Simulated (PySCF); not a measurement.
System: C₅H₈Si, SMILES C=C=C=CC[SiH3].

Simulated rotational absorption lines between 6 and 18 GHz at 3 K: rigid rotor with the equilibrium constants and dipole of one optimised conformer (PBE0-D3(BJ)/def2-SVP, PySCF), commonest isotopes; no centrifugal distortion, hyperfine structure, internal rotation or nuclear-spin weights; lines within 1 MHz of each other are summed.

**What are the rotational constants, and what kind of rotor is it?**

Rotational constants A, B, C = 8.738, 1.033, 0.9782 GHz; Ray's κ = −0.99, a near-prolate asymmetric top.

**Assign the strongest lines, as J(Ka,Kc).**

```csv
GHz,upper,lower,type,relative intensity
16.06,"8(0,8)","7(0,7)",a,1.00
17.84,"9(1,9)","8(1,8)",a,0.94
16.30,"8(1,7)","7(1,6)",a,0.88
17.38,"5(1,5)","4(0,4)",b,0.86
```

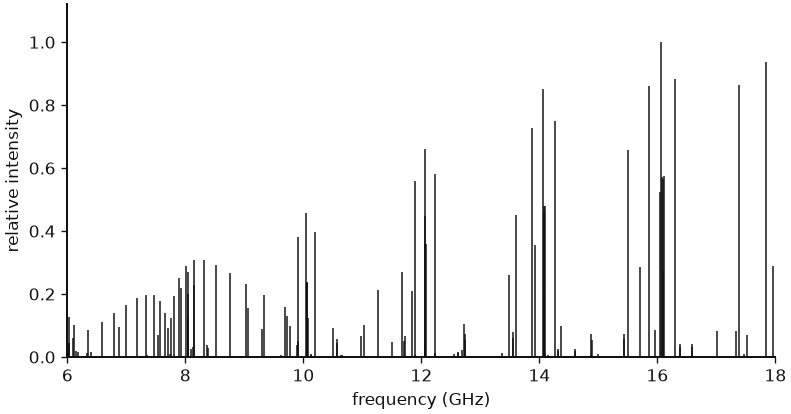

Known limits of this run: coarse grid, loose stop and no frequency check, small forces are noise and the end may be a saddle.

Cost: the PBE0-D3(BJ)/def2-SVP geometry optimisation behind this (14 atoms in its input) took 30 s (wall time) on one thread (processor not recorded).
